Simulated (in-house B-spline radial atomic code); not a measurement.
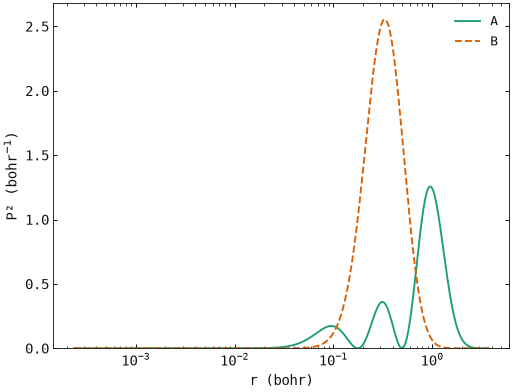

The Po⁸⁺ ion in the configuration [Xe] 4f13 5d9 (high spin). Computed with an in-house B-spline radial code: scalar-relativistic (spin-free one-electron X2C) PBEsol, spin-polarised, spherical fractional occupations, Fermi nucleus, basis-set limit. Radial functions and radii carry no picture-change correction.

```
Z = 84
electrons = 76.0
configuration = [Xe] 4f13 5d9
hamiltonian = x2c
method = pbesol
spin_polarised = True
nucleus = fermi
rms_radius = 5.5628
mass_number = 209
atomic_mass = 208.982430361
speed_of_light = 137.035999084
```

The plot shows the radial probability densities P² of 4f up and 5d up.

> Which curve belongs to which orbital?

A is 5d up; B is 4f up. 4f up: outer maximum at 0.332 bohr, ⟨r⟩ = 0.422 bohr, 0 nodes, eigenvalue −302.6 eV; 5d up: outer maximum at 0.958 bohr, ⟨r⟩ = 1.07 bohr, 2 nodes, eigenvalue −142.6 eV.

Time and hardware: the run behind this took 0.34 s (wall time) on one thread (processor not recorded).
